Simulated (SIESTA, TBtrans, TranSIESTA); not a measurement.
# Pt chain with one bond drawn out by 2.0 Å: electron transport, part 3 of 4

Wanted: T(E) and the current-voltage curve of Pt chain with one bond drawn out by 2.0 Å. The current runs along the third cell vector; the first and last atoms are layers of the leads.

SIESTA 5.4.2, TranSIESTA 5.4.2 and TBtrans 5.4.2; LDA, numerical atomic orbitals (DZP), PseudoDojo norm-conserving files converted to PSML; Green functions with half-infinite leads (the session's first sound run).

So far, transmission at the Fermi level: step 4 (T(E) at 0 V) 0.183; step 6 (bias 0.1 V) 0.183. Also open channels of the lead: step 4 4.00.

**7. Self-consistent junction under bias, case first run, bias 0.2 V**

This step: LDA, numerical atomic orbitals (DZP), PseudoDojo norm-conserving files converted to PSML; open system by non-equilibrium Green functions (TranSIESTA 5.4.2).

The bias moves on to 0.2 V from the last converged density.

File DEV.fdf:

```
SystemLabel DEV
NumberOfAtoms 12
NumberOfSpecies 1
%block ChemicalSpeciesLabel
  1 78 Pt
%endblock ChemicalSpeciesLabel
LatticeConstant 1.0 Ang
%block LatticeVectors
  9.000000 0.000000 0.000000
  0.000000 9.000000 0.000000
  0.000000 0.000000 30.800000
%endblock LatticeVectors
AtomicCoordinatesFormat Ang
%block AtomicCoordinatesAndAtomicSpecies
  4.500000 4.500000 1.200000 1
  4.500000 4.500000 3.600000 1
  4.500000 4.500000 6.000000 1
  4.500000 4.500000 8.400000 1
  4.500000 4.500000 10.800000 1
  4.500000 4.500000 13.200000 1
  4.500000 4.500000 17.600000 1
  4.500000 4.500000 20.000000 1
  4.500000 4.500000 22.400000 1
  4.500000 4.500000 24.800000 1
  4.500000 4.500000 27.200000 1
  4.500000 4.500000 29.600000 1
%endblock AtomicCoordinatesAndAtomicSpecies
XC.Functional LDA
XC.Authors PW92
PAO.BasisSize DZP
PAO.EnergyShift 0.01 Ry
PAO.SplitNorm 0.15
Mesh.Cutoff 300 Ry
ElectronicTemperature 300 K
Spin non-polarized
MaxSCFIterations 120
SCF.MustConverge true
SCF.DM.Tolerance 0.002
SCF.H.Tolerance 0.03 eV
TS.SCF.DM.Tolerance 0.0001
TS.SCF.H.Tolerance 3.675e-04 Ry
SCF.Mixer.Method Pulay
SCF.Mixer.Weight 0.1
SCF.Mixer.History 4
WriteMullikenPop 1
%block kgrid.MonkhorstPack
  1 0 0 0.0
  0 1 0 0.0
  0 0 5 0.0
%endblock kgrid.MonkhorstPack
%block TS.Elecs
  Left
  Right
%endblock TS.Elecs
%block TS.Elec.Left
  HS ELEC.TSHS
  DM-init bulk
  chemical-potential Left
  semi-inf-direction -A3
  electrode-position 1
  bulk true
  Eta 0.0001 eV
  Out-of-core true
  tbt.Out-of-core false
%endblock TS.Elec.Left
%block TS.Elec.Right
  HS ELEC.TSHS
  DM-init bulk
  chemical-potential Right
  semi-inf-direction +A3
  electrode-position end -1
  bulk true
  Eta 0.0001 eV
  Out-of-core true
  tbt.Out-of-core false
%endblock TS.Elec.Right
%block TS.ChemPots
  Left
  Right
%endblock TS.ChemPots
%block TS.ChemPot.Left
  mu V/2
  contour.eq
    begin
      C-Left
      T-Left
    end
%endblock TS.ChemPot.Left
%block TS.Contour.C-Left
  part circle
  from -120.0 eV + V/2 to -10 kT + V/2
  points 40
  method g-legendre
%endblock TS.Contour.C-Left
%block TS.Contour.T-Left
  part tail
  from prev to inf
  points 10
  method g-fermi
%endblock TS.Contour.T-Left
%block TS.ChemPot.Right
  mu -V/2
  contour.eq
    begin
      C-Right
      T-Right
    end
%endblock TS.ChemPot.Right
%block TS.Contour.C-Right
  part circle
  from -120.0 eV - V/2 to -10 kT - V/2
  points 40
  method g-legendre
%endblock TS.Contour.C-Right
%block TS.Contour.T-Right
  part tail
  from prev to inf
  points 10
  method g-fermi
%endblock TS.Contour.T-Right
TS.Elecs.Neglect.Principal true
TS.Contours.Eq.Pole 2.5 eV
%block TS.Contours.nEq
  neq
%endblock TS.Contours.nEq
%block TS.Contour.nEq.neq
  part line
  from -|V|/2 - 5 kT to |V|/2 + 5 kT
  delta 0.02 eV
  method mid-rule
%endblock TS.Contour.nEq.neq
SaveElectrostaticPotential true
DM.UseSaveDM true
SolutionMethod transiesta
TS.Voltage 0.2 eV
TS.SCF.dQ.Converge false
TS.Contours.nEq.Eta 0.005 eV
```

On the command line:

```console
$ OMP_NUM_THREADS=1 mpirun -n 4 siesta DEV.fdf > main.scf0.2.out
```

Log:

```text
[...]
initatomlists: Number of atoms, orbitals, and projectors:     12   228   384
siesta: k-grid: Number of k-points = 3
ts: Voltage                                         =    0.2000 Volts
Attempting to read DM, EDM from TSDE file... Succeeded...
InitMesh: MESH = 96 x 96 x 324 = 2985984
[...]
iscf     Eharris(eV)        E_KS(eV)     FreeEng(eV)     dDmax    Ef(eV) dHmax(eV)
[...]
ts-scf:   12   -52437.769786   -52437.752807   -52437.752807  0.000706 -5.564676  0.024638
ts-q:    71.156    71.240     0.787    71.240     0.785 -0.308E-01
[...]
ts-q:    71.157    71.240     0.788    71.240     0.785 -0.299E-01
ts-scf:   15   -52437.743243   -52437.742534   -52437.742534  0.000071 -5.564676  0.004007
[...]
SCF Convergence by DM+H criterion
max |DM_out - DM_in|         :     0.0000706413
max |H_out - H_in|      (eV) :     0.0040073350
     Q(TS) - Q(dev)          :    -0.0298745694
SCF cycle converged after 15 iterations
Total charge                  [Q]  :    215.97013
Excess charge                [dQ]  : -2.98746E-02
siesta:         Total =  -42603.165232
siesta:         Fermi =      -5.564676
dhscf: Vacuum level (max, mean) =    0.252636    0.002229 eV
Job completed
```

Elapsed: 7.8 s, on 4 MPI ranks of Arm Neoverse V2, shared host; peak memory 1 GiB.

Electrostatic, mean over the points within 1.5 Å of the atoms' projections. Table of potential energy less that at 0 V, bias 0.2 V by z:

```csv
z (Å),"potential energy less that at 0 V, bias 0.2 V (eV)"
0.0,0.1000
2.5,0.0959
5.0,0.0924
7.5,0.0926
10.0,0.0994
12.5,0.0947
15.0,0.0314
17.5,-0.105
20.0,-0.0918
22.5,-0.0968
25.0,-0.0924
27.5,-0.0953
30.0,-0.0993
```

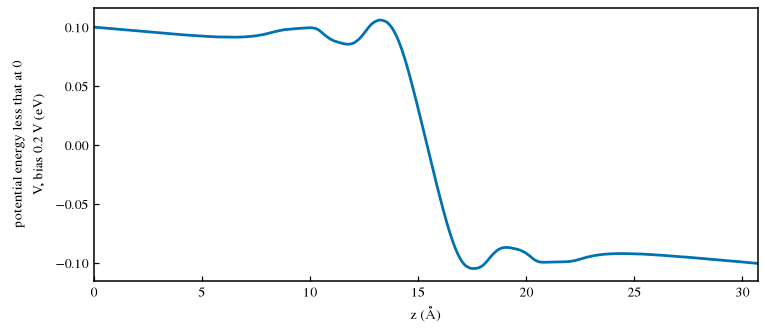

Potential energy less that at 0 V, bias 0.2 V against z.

The open region is not held to a fixed charge; it ends 0.030 electron under neutrality, which is small.

**8. Transmission and current under bias, case first run, bias 0.2 V**

This step: LDA, numerical atomic orbitals (DZP), PseudoDojo norm-conserving files converted to PSML; open system by non-equilibrium Green functions (TBtrans 5.4.2).

File TBT.fdf:

```
TS.Voltage 0.2 eV
%block TBT.k
  1 0 0 0.0
  0 1 0 0.0
  0 0 1 0.0
%endblock TBT.k
%block TBT.Contour.line
  from -2.0125 eV to 2.0125 eV
  delta 0.025 eV
  method mid-rule
%endblock TBT.Contour.line
TBT.T.Bulk true
TBT.DOS.Gf true
TBT.T.Eig 3
TBT.Elecs.Eta 0.0001 eV
TBT.DOS.A true
TBT.Current.Orb true
%include DEV.fdf
```

On the command line:

```console
$ OMP_NUM_THREADS=1 mpirun -n 4 tbtrans TBT.fdf > main.tbt0.2.out
```

Log:

```text
[set-up: chosen lines alone; mixer, timer, moment and ruler lines and repeats of a warning are left out throughout]
                           *  WELCOME TO TBtrans  *
reinit: Reading from file TBT.fdf
reinit: System Label: DEV
tbt: Number of transport k-points = 1
tbt: Electronic temperature (reference)             =  300.0000 K
tbt: Voltage                                        =    0.2000 Volts
tbt:           >> Electrodes <<
tbt: >> Left
tbt:   Chemical shift                               =    0.100000 eV
tbt:   Electronic temperature                       =  300.000000 K
[...]
tbt:   Chemical shift                               =   -0.100000 eV
tbt:   Electronic temperature                       =  300.000000 K
tbt:   Electrode self-energy imaginary Eta          =  0.1000E-03 eV
ts:              >> TBtrans contour <<
 Left principal cell is perfect!
 Right principal cell is perfect!
Region (4): [A]-device
  [ 5 -- 8 ]
  [ 1 -- 4 ]
  [ 5 -- 6 ]
  [ 9 -- 12 ]
  [ 7 -- 8 ]
Region (4): [TRI] device region
tbt: [memory] sum of electrode and sparse: 924.977 kB
tbt: Estimated file size of DEV.TBT.nc: 2.192 MB
[...]
Currents (ensure entire Fermi function window):
Left -> Right, V [V] / I [A]: 0.200000     V / 0.140991E-05 A
Left -> Right, V [V] / P [W]: 0.200000     V / -.136185E-06 W
```

Elapsed: 2.4 s, on 4 MPI ranks; peak memory 0.19 GiB.

One spin; bias 0.2 V. The transmission by energy, zero at the mean Fermi level:

```csv
energy (eV),transmission
-2.000,0.0210
-1.800,0.0254
-1.600,0.0431
-1.400,0.0700
-1.200,0.0799
-1.000,0.0905
-0.800,0.103
-0.600,0.118
-0.400,0.137
-0.200,0.159
0.000,0.182
0.200,0.201
0.400,0.214
0.600,0.224
0.800,0.232
1.000,0.244
1.200,0.257
1.400,0.272
1.600,0.290
1.800,0.310
2.000,0.333
```

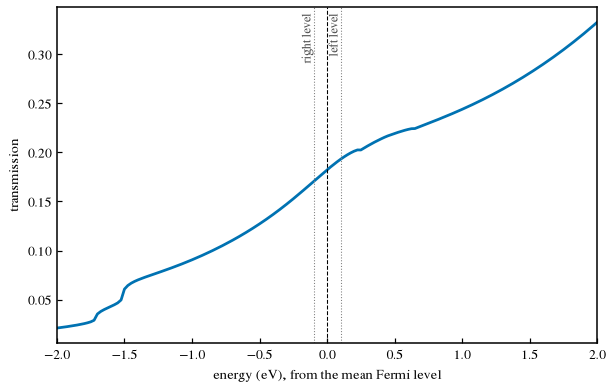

Transmission, plotted against energy.

The current is 2.82 μA for both spins, so I/V is 0.182 G0. TBtrans prints one spin, half of that.

**9. The open system under bias, case first run, bias 0.4 V**

This step: LDA, numerical atomic orbitals (DZP), PseudoDojo norm-conserving files converted to PSML; open system by non-equilibrium Green functions (TranSIESTA 5.4.2).

The bias moves on to 0.4 V from the last converged density.

DEV.fdf: that of step 7 with these lines changed.

```diff
@@ -134,3 +134,3 @@
 SolutionMethod transiesta
-TS.Voltage 0.2 eV
+TS.Voltage 0.4 eV
 TS.SCF.dQ.Converge false
```

On the command line:

```console
$ OMP_NUM_THREADS=1 mpirun -n 4 siesta DEV.fdf > main.scf0.4.out
```

Log:

```text
[...]
initatomlists: Number of atoms, orbitals, and projectors:     12   228   384
siesta: k-grid: Number of k-points = 3
ts: Voltage                                         =    0.4000 Volts
Attempting to read DM, EDM from TSDE file... Succeeded...
InitMesh: MESH = 96 x 96 x 324 = 2985984
[...]
iscf     Eharris(eV)        E_KS(eV)     FreeEng(eV)     dDmax    Ef(eV) dHmax(eV)
[...]
ts-scf:   16   -52437.741201   -52437.736711   -52437.736711  0.000260 -5.564676  0.003491
ts-q:    71.157    71.240     0.789    71.240     0.784 -0.300E-01
[...]
ts-q:    71.157    71.240     0.789    71.240     0.784 -0.297E-01
ts-scf:   19   -52437.735940   -52437.735893   -52437.735893  0.000021 -5.564676  0.001082
[...]
SCF Convergence by DM+H criterion
max |DM_out - DM_in|         :     0.0000210744
max |H_out - H_in|      (eV) :     0.0010821660
     Q(TS) - Q(dev)          :    -0.0297222531
SCF cycle converged after 19 iterations
Total charge                  [Q]  :    215.97028
Excess charge                [dQ]  : -2.97223E-02
siesta:         Total =  -42603.158590
siesta:         Fermi =      -5.564676
dhscf: Vacuum level (max, mean) =    0.352636    0.002667 eV
Job completed
```

It took 9.5 s on 4 MPI ranks; peak memory 0.95 GiB.

Electrostatic, mean over the points within 1.5 Å of the atoms' projections. Table of potential energy less that at 0 V, bias 0.4 V by z:

```csv
z (Å),"potential energy less that at 0 V, bias 0.4 V (eV)"
0.0,0.200
2.5,0.192
5.0,0.185
7.5,0.186
10.0,0.200
12.5,0.192
15.0,0.0610
17.5,-0.209
20.0,-0.183
22.5,-0.194
25.0,-0.185
27.5,-0.191
30.0,-0.199
```

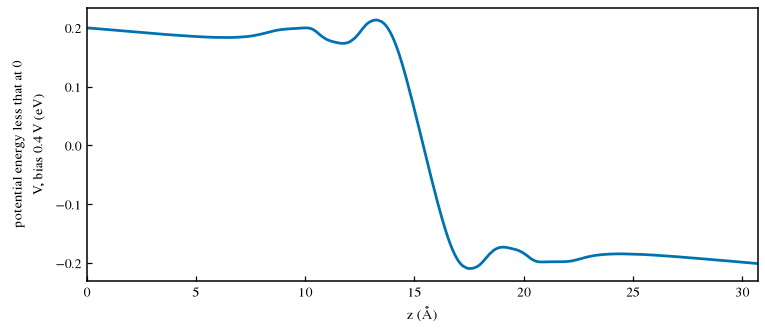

Potential energy less that at 0 V, bias 0.4 V, plotted against z.

The open region is not held to a fixed charge; it ends 0.030 electron under neutrality, which is small.

**10. Transmission and current under bias, case first run, bias 0.4 V**

This step: LDA, numerical atomic orbitals (DZP), PseudoDojo norm-conserving files converted to PSML; open system by non-equilibrium Green functions (TBtrans 5.4.2).

TBT.fdf: that of step 8 with these lines changed.

```diff
@@ -1,2 +1,2 @@
-TS.Voltage 0.2 eV
+TS.Voltage 0.4 eV
 %block TBT.k
```

On the command line:

```console
$ OMP_NUM_THREADS=1 mpirun -n 4 tbtrans TBT.fdf > main.tbt0.4.out
```

Log:

```text
[set-up: chosen lines alone; mixer, timer, moment and ruler lines and repeats of a warning are left out throughout]
                           *  WELCOME TO TBtrans  *
reinit: Reading from file TBT.fdf
reinit: System Label: DEV
tbt: Number of transport k-points = 1
tbt: Electronic temperature (reference)             =  300.0000 K
tbt: Voltage                                        =    0.4000 Volts
tbt:           >> Electrodes <<
tbt: >> Left
tbt:   Chemical shift                               =    0.200000 eV
tbt:   Electronic temperature                       =  300.000000 K
[...]
tbt:   Chemical shift                               =   -0.200000 eV
tbt:   Electronic temperature                       =  300.000000 K
tbt:   Electrode self-energy imaginary Eta          =  0.1000E-03 eV
ts:              >> TBtrans contour <<
 Left principal cell is perfect!
 Right principal cell is perfect!
Region (4): [A]-device
  [ 5 -- 8 ]
  [ 1 -- 4 ]
  [ 5 -- 6 ]
  [ 9 -- 12 ]
  [ 7 -- 8 ]
Region (4): [TRI] device region
tbt: [memory] sum of electrode and sparse: 924.977 kB
tbt: Estimated file size of DEV.TBT.nc: 2.192 MB
[...]
Currents (ensure entire Fermi function window):
Left -> Right, V [V] / I [A]: 0.400000     V / 0.276786E-05 A
Left -> Right, V [V] / P [W]: 0.400000     V / -.530484E-06 W
```

Wall time 2.4 s (4 MPI ranks); peak memory 0.2 GiB.

One spin; bias 0.4 V. The transmission by energy, zero at the mean Fermi level:

```csv
energy (eV),transmission
-2.000,0.0210
-1.500,0.0471
-1.000,0.0911
-0.500,0.127
0.000,0.180
0.500,0.218
1.000,0.244
1.500,0.281
2.000,0.333
```

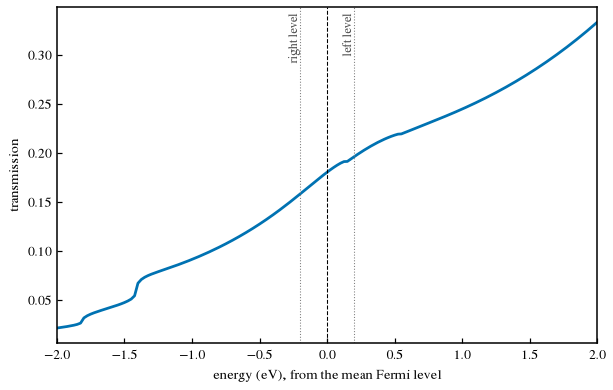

Transmission, plotted against energy.

The current is 5.54 μA for both spins, so I/V is 0.179 G0. TBtrans prints one spin, half of that.

**11. Transmission and current under bias, case first run, bias 0.7 V**

The self-consistent run for this step, of the same form as before, is left out; it ended after 19 cycles with 0.030 electron out of balance.

TBT.fdf: that of step 10 with these lines changed.

```diff
@@ -1,2 +1,2 @@
-TS.Voltage 0.4 eV
+TS.Voltage 0.7 eV
 %block TBT.k
```

On the command line:

```console
$ OMP_NUM_THREADS=1 mpirun -n 4 tbtrans TBT.fdf > main.tbt0.7.out
```

Log:

```text
[set-up: chosen lines alone; mixer, timer, moment and ruler lines and repeats of a warning are left out throughout]
                           *  WELCOME TO TBtrans  *
reinit: Reading from file TBT.fdf
reinit: System Label: DEV
tbt: Number of transport k-points = 1
tbt: Electronic temperature (reference)             =  300.0000 K
tbt: Voltage                                        =    0.7000 Volts
tbt:           >> Electrodes <<
tbt: >> Left
tbt:   Chemical shift                               =    0.350000 eV
tbt:   Electronic temperature                       =  300.000000 K
[...]
tbt:   Chemical shift                               =   -0.350000 eV
tbt:   Electronic temperature                       =  300.000000 K
tbt:   Electrode self-energy imaginary Eta          =  0.1000E-03 eV
ts:              >> TBtrans contour <<
 Left principal cell is perfect!
 Right principal cell is perfect!
Region (4): [A]-device
  [ 5 -- 8 ]
  [ 1 -- 4 ]
  [ 5 -- 6 ]
  [ 9 -- 12 ]
  [ 7 -- 8 ]
Region (4): [TRI] device region
tbt: [memory] sum of electrode and sparse: 924.977 kB
tbt: Estimated file size of DEV.TBT.nc: 2.192 MB
[...]
Currents (ensure entire Fermi function window):
Left -> Right, V [V] / I [A]: 0.700000     V / 0.469514E-05 A
Left -> Right, V [V] / P [W]: 0.700000     V / -.154023E-05 W
```

It took 2.5 s on 4 MPI ranks; peak memory 0.2 GiB.

One spin; bias 0.7 V. The transmission by energy, zero at the mean Fermi level:

```csv
energy (eV),transmission
-2.000,0.0217
-1.800,0.0344
-1.600,0.0415
-1.400,0.0501
-1.200,0.0835
-1.000,0.0930
-0.800,0.104
-0.600,0.119
-0.400,0.136
-0.200,0.156
0.000,0.172
0.200,0.191
0.400,0.206
0.600,0.221
0.800,0.234
1.000,0.246
1.200,0.259
1.400,0.274
1.600,0.291
1.800,0.311
2.000,0.334
```

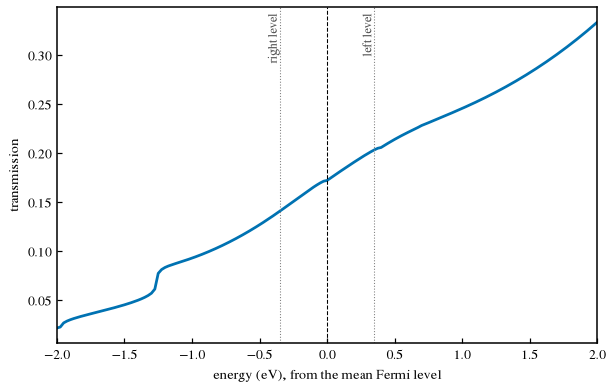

Transmission against energy.

The current is 9.39 μA for both spins, so I/V is 0.173 G0. TBtrans prints one spin, half of that.

**12. Current against voltage, case first run**

This step: LDA, numerical atomic orbitals (DZP), PseudoDojo norm-conserving files converted to PSML; open system by non-equilibrium Green functions (SIESTA post-processed).

The currents of all voltages are gathered, beside the estimate that a fixed zero-bias T(E) would give.

Table of current through one cell, both spins by bias:

```csv
bias (V),self-consistent (μA),from the zero-bias transmission (μA)
0.000,0,0
0.100,1.41,1.42
0.200,2.82,2.83
0.400,5.54,5.64
0.700,9.39,9.80
```

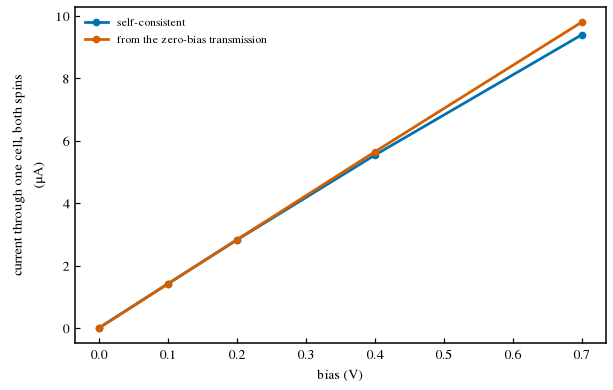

Current through one cell, both spins against bias.

**13. The open system under bias, case bias reversed, bias -0.1 V**

This step: LDA, numerical atomic orbitals (DZP), PseudoDojo norm-conserving files converted to PSML; open system by non-equilibrium Green functions (TranSIESTA 5.4.2).

The bias is reversed, starting again from a zero-bias density: -0.1 V.

DEV.fdf: that of step 9 with these lines changed.

```diff
@@ -134,3 +134,3 @@
 SolutionMethod transiesta
-TS.Voltage 0.4 eV
+TS.Voltage -0.1 eV
 TS.SCF.dQ.Converge false
```

On the command line:

```console
$ OMP_NUM_THREADS=1 mpirun -n 4 siesta DEV.fdf > reverse.scf-0.1.out
```

Log:

```text
[...]
initatomlists: Number of atoms, orbitals, and projectors:     12   228   384
siesta: k-grid: Number of k-points = 3
ts: Voltage                                         =   -0.1000 Volts
Attempting to read DM, EDM from TSDE file... Succeeded...
InitMesh: MESH = 96 x 96 x 324 = 2985984
[...]
iscf     Eharris(eV)        E_KS(eV)     FreeEng(eV)     dDmax    Ef(eV) dHmax(eV)
[...]
ts-scf:   13   -52437.719042   -52437.738107   -52437.738107  0.000710 -5.564676  0.014343
ts-q:    71.157    71.240     0.786    71.240     0.787 -0.300E-01
[...]
ts-q:    71.157    71.240     0.786    71.240     0.787 -0.296E-01
ts-scf:   16   -52437.751231   -52437.748835   -52437.748835  0.000080 -5.564676  0.002547
[...]
SCF Convergence by DM+H criterion
max |DM_out - DM_in|         :     0.0000803880
max |H_out - H_in|      (eV) :     0.0025469476
     Q(TS) - Q(dev)          :    -0.0296235068
SCF cycle converged after 16 iterations
Total charge                  [Q]  :    215.97038
Excess charge                [dQ]  : -2.96235E-02
siesta:         Total =  -42603.171533
siesta:         Fermi =      -5.564676
dhscf: Vacuum level (max, mean) =    0.202512    0.002752 eV
Job completed
```

Run time: 8.2 s. Hardware: 4 MPI ranks; peak memory 0.93 GiB.

The potential energy less that at 0 V, bias -0.1 V oscillates, so the rows of the table below give means over windows of 2.5 Å about each position, cut where the curve ends. Its maxima inside the range that stand out by 2 % of the span (Å: eV): 6.7: -0.0450, 11.7: -0.0402, 17.6: 0.0541, 20.8: 0.0503. Its minima: 8.9: -0.0479, 13.3: -0.0483, 19.1: 0.0438, 24.7: 0.0460.

Electrostatic, mean over the points within 1.5 Å of the atoms' projections. Potential energy less that at 0 V, bias -0.1 V against z; means over each step:

```csv
z (Å),"potential energy less that at 0 V, bias -0.1 V (eV)"
0.0,-0.0494
2.5,-0.0478
5.0,-0.0458
7.5,-0.0458
10.0,-0.0460
12.5,-0.0442
15.0,-0.0101
17.5,0.0487
20.0,0.0470
22.5,0.0483
25.0,0.0463
27.5,0.0476
30.0,0.0494
```

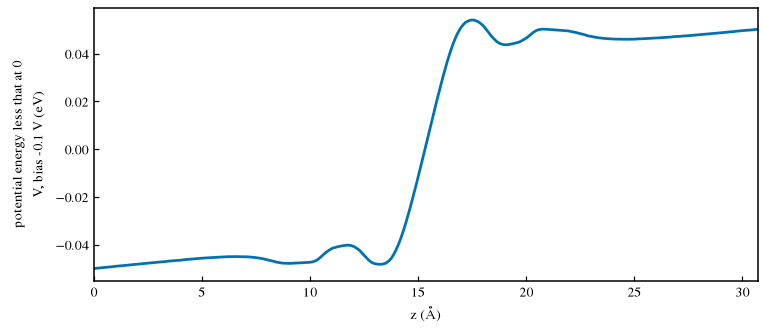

Potential energy less that at 0 V, bias -0.1 V against z.

The open region is not held to a fixed charge; it ends 0.030 electron under neutrality, which is small.

**14. Transmission and current under bias, case bias reversed, bias -0.1 V**

This step: LDA, numerical atomic orbitals (DZP), PseudoDojo norm-conserving files converted to PSML; open system by non-equilibrium Green functions (TBtrans 5.4.2).

TBT.fdf: that of step 11 with these lines changed.

```diff
@@ -1,2 +1,2 @@
-TS.Voltage 0.7 eV
+TS.Voltage -0.1 eV
 %block TBT.k
```

On the command line:

```console
$ OMP_NUM_THREADS=1 mpirun -n 4 tbtrans TBT.fdf > reverse.tbt-0.1.out
```

Log:

```text
[set-up: chosen lines alone; mixer, timer, moment and ruler lines and repeats of a warning are left out throughout]
                           *  WELCOME TO TBtrans  *
reinit: Reading from file TBT.fdf
reinit: System Label: DEV
tbt: Number of transport k-points = 1
tbt: Electronic temperature (reference)             =  300.0000 K
tbt: Voltage                                        =   -0.1000 Volts
tbt:           >> Electrodes <<
tbt: >> Left
tbt:   Chemical shift                               =   -0.050000 eV
tbt:   Electronic temperature                       =  300.000000 K
[...]
tbt:   Chemical shift                               =    0.050000 eV
tbt:   Electronic temperature                       =  300.000000 K
tbt:   Electrode self-energy imaginary Eta          =  0.1000E-03 eV
ts:              >> TBtrans contour <<
 Left principal cell is perfect!
 Right principal cell is perfect!
Region (4): [A]-device
  [ 5 -- 8 ]
  [ 1 -- 4 ]
  [ 5 -- 6 ]
  [ 9 -- 12 ]
  [ 7 -- 8 ]
Region (4): [TRI] device region
tbt: [memory] sum of electrode and sparse: 924.977 kB
tbt: Estimated file size of DEV.TBT.nc: 2.192 MB
[...]
Currents (ensure entire Fermi function window):
Left -> Right, V [V] / I [A]: -.100000     V / -.707252E-06 A
Left -> Right, V [V] / P [W]: -.100000     V / -.367234E-07 W
```

It took 2.4 s on 4 MPI ranks; peak memory 0.21 GiB.

One spin; bias -0.1 V. The transmission by energy, zero at the mean Fermi level:

```csv
energy (eV),transmission
-2.000,0.0209
-1.500,0.0637
-1.000,0.0903
-0.500,0.127
0.000,0.183
0.500,0.219
1.000,0.244
1.500,0.281
2.000,0.333
```

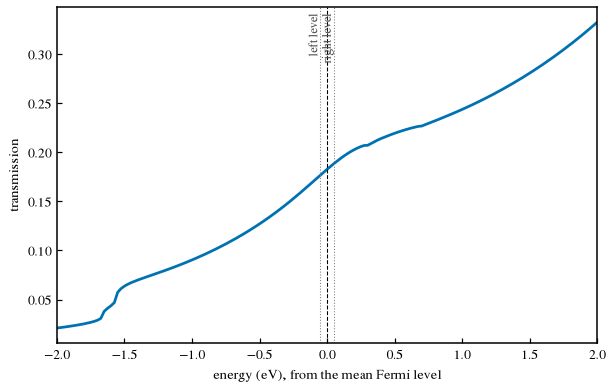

Transmission against energy.

The current is -1.41 μA for both spins, so I/V is 0.183 G0. TBtrans prints one spin, half of that. By hand: Landauer's sum over the window from -0.05 to 0.05 eV: T at five even points is 0.177, 0.180, 0.183, 0.186, 0.188, Simpson's rule gives a mean of 0.183, and I ≈ 77.48 µS × 0.183 × -0.1 V = -1.42 μA, with sharp Fermi edges.

(Continued in part 4 of 4.)

[Logs are printed without paths, hosts, clocks, repeated set-up lines and the standing remarks that a program may print on its own settings, such as how far it seeks lower states.]

[Hosts, paths, dates, database ids (printed as entryN), source tags and the programs' standing remarks are cut or masked in the printed files.]

[The hand estimate by Mott's formula is printed only where it lies within 25 % of the full integral.]
